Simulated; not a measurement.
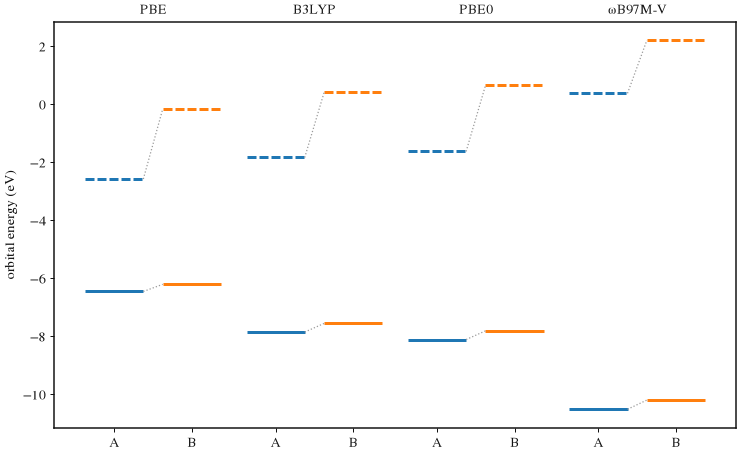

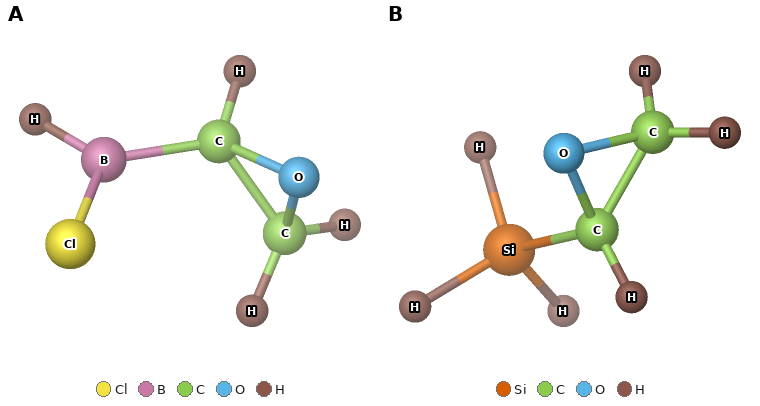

One change: A, C₂H₄BClO (SMILES ClB[C@@H]1CO1), becomes B, C₂H₆OSi (SMILES [SiH3][C@H]1CO1). BHCl (bound through B) on C is replaced by SiH₃. HOMO (solid) and LUMO (dashed) computed in def2-TZVPP at PBE0-D4/def2-TZVP geometries, both minima by their frequencies, gas phase. Empty levels above zero depend strongly on the basis.

> What does the change do to HOMO and LUMO?

PBE: the HOMO rises by 0.25 eV, the LUMO rises by 2.41 eV, and the separation goes from 3.88 to 6.04 eV. B3LYP: the HOMO rises by 0.30 eV, the LUMO rises by 2.24 eV, and the separation goes from 6.02 to 7.96 eV. PBE0: the HOMO rises by 0.30 eV, the LUMO rises by 2.27 eV, and the separation goes from 6.49 to 8.46 eV. ωB97M-V: the HOMO rises by 0.32 eV, the LUMO rises by 1.83 eV, and the separation goes from 10.90 to 12.41 eV.

> Do the functionals agree on the effect?

They agree on the direction for both levels; the HOMO shift lies between 0.25 and 0.32 eV and the LUMO shift between 1.83 and 2.41 eV, while the separations themselves differ by up to 7.0 eV between functionals.

Caveats: one conformer of each flexible molecule.
